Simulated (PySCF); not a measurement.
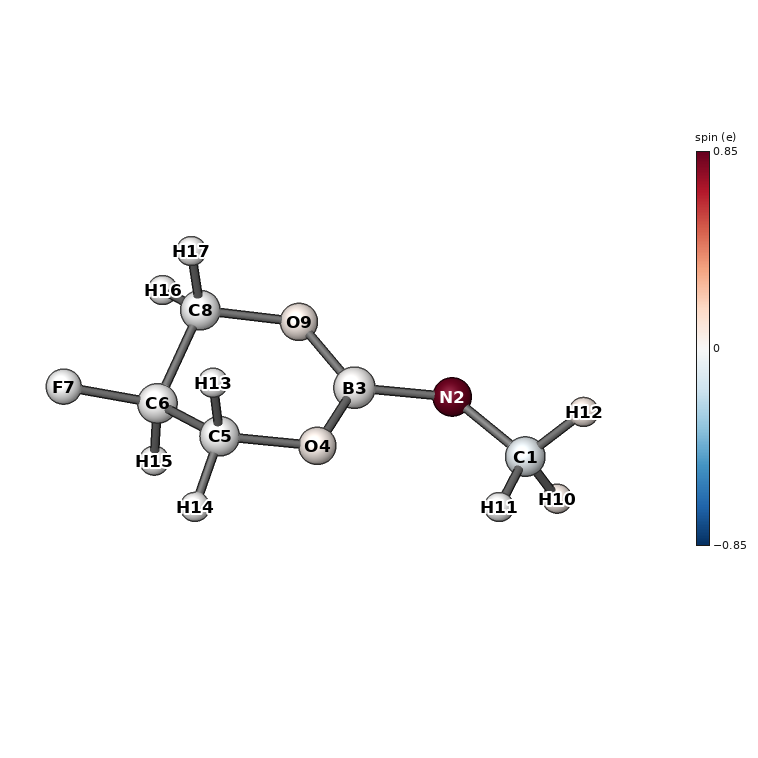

Atoms are coloured by their Mulliken spin populations. State: neutral, doublet. The geometry was computed by an optimisation with GFN2-xTB. No frequency run is at hand to confirm it as a minimum. Level of theory: UKS B3LYP, pcH-1 on B C F H N O, non-relativistic (PySCF 2.14.0).

Give the Mulliken spin populations atom by atom.

| atom | value (e) |
| --- | --- |
| C1 | −0.06 |
| N2 | 0.82 |
| B3 | 0.01 |
| O4 | 0.05 |
| C5 | −0.01 |
| C6 | 0.00 |
| F7 | 0.00 |
| C8 | −0.01 |
| O9 | 0.05 |
| H10 | 0.06 |
| H11 | 0.00 |
| H12 | 0.06 |
| H13 | 0.01 |
| H14 | 0.00 |
| H15 | 0.00 |
| H16 | 0.00 |
| H17 | 0.01 |

Mulliken values depend strongly on the basis set. The geometry is semi-empirical. Around B such bond lengths and angles can be off by a tenth of an ångström or more and by several degrees, and values that hang on the shape move with them.

Timing: the PySCF run behind this (17 atoms in its input) took 85 s of wall time on one thread of Intel Xeon Platinum 8581C, with a peak memory of 1.1 GiB. The host was shared, so the time is rough.
